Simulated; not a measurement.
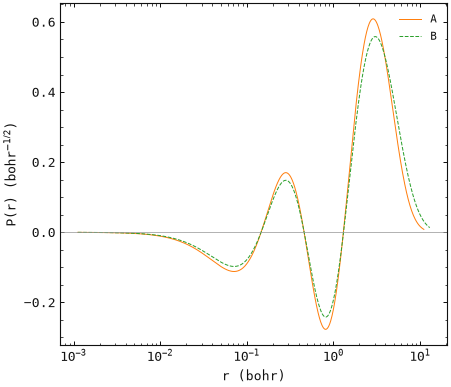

Two charge states of rhodium were computed: Rh in [Kr] 4d6 5s1 5p2; Rh⁺ in [Kr] 4d6 5s1 5p1. The calculation used the in-house radial solver at this level: scalar-relativistic Kohn-Sham, BLYP, spin-unpolarised, spherical densities, finite nucleus.

The plot shows P(r) = r R(r) of the 5p orbital in both runs (large components where relativistic).

Question: Which curve belongs to which run?

Answer: A is Rh⁺ in [Kr] 4d6 5s1 5p1 (⟨r⟩ = 3.39 bohr, eigenvalue −8.65 eV); B is Rh in [Kr] 4d6 5s1 5p2 (⟨r⟩ = 3.82 bohr, eigenvalue −3.00 eV). Fewer electrons screen less, so the orbital shrinks.

Of two timed runs behind this, the shorter needed 0.09 s of wall time and the longer 0.1 s, on one thread (processor not recorded).
